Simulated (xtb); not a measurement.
# A xtb job on C2H8OSi (SMILES OCC[SiH3])

Wanted: a single-point energy of C2H8OSi.

The results are computed with xtb 6.7.1.

3 further runs of the same task are left out: 3 set aside as unsound or not needed.

### Step 1. The structure to begin with

C2H8OSi: 12 atoms, total charge 0, spin state singlet. As SMILES, `OCC[SiH3]`. The shape comes from a force field and isn't a relaxed structure. This is one conformer, not always the lowest.

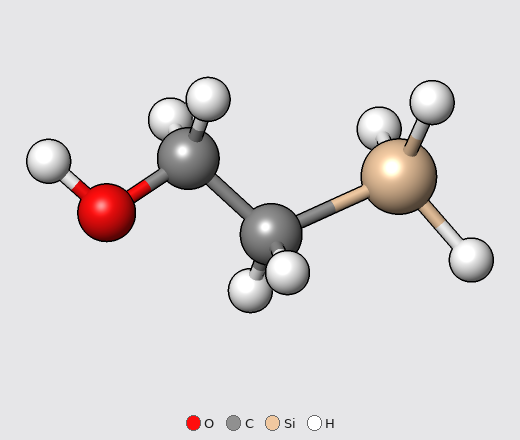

The structure, seen from a chosen angle (oxygen red, carbon grey, silicon light orange, hydrogen white).

### Step 2. The job

xtb.inp

```
$scc
   broydamp=0.6
   temp=1000
   maxiterations=100
$end
```

input.xyz

```xyz
12

O     -2.122500     0.639800     0.530400
C     -0.841500     0.755600     0.028800
C     -0.201200    -0.589100     0.234400
Si     1.666600    -0.686000    -0.333100
H     -2.578300     1.547400     0.352300
H     -0.316600     1.572500     0.568000
H     -0.847900     1.022000    -1.029700
H     -0.723300    -1.348600    -0.259100
H     -0.211800    -0.823600     1.357600
H      2.425600     0.310700     0.403300
Q      2.139700    -2.048000    -0.049900
H      1.688300    -0.407900    -1.769000
```

The run is started by

```sh
$ xtb input.xyz -I xtb.inp --cosmo hexadecane --sp --json --norestart --gfn1 > input.out
```

Log:

```text
* xtb version 6.7.1
########################################################################
[ERROR] Program stopped due to fatal error
-3- reading geometry input 'input.xyz' failed
-2- Error: Cannot map symbol to atomic number
  --> input.xyz:13:1
   |
13 | Q      2.139700    -2.048000    -0.049900
   | ^ unknown element
   |
-1- prog_main_parseArguments: The use of '--gfn1' is discouraged, please use '--gfn 1' next time
########################################################################
```

Standard error:

```text
ERROR STOP
Error termination. Backtrace:
abnormal termination of xtb
```

Wall time 0.042 s (1 thread of Intel Xeon Platinum 8488C (Sapphire Rapids), shared host).

### Step 3. What went wrong

The input was rejected.

The telling line is `| ^ unknown element`. The fault: the input names an element that the program doesn't know.
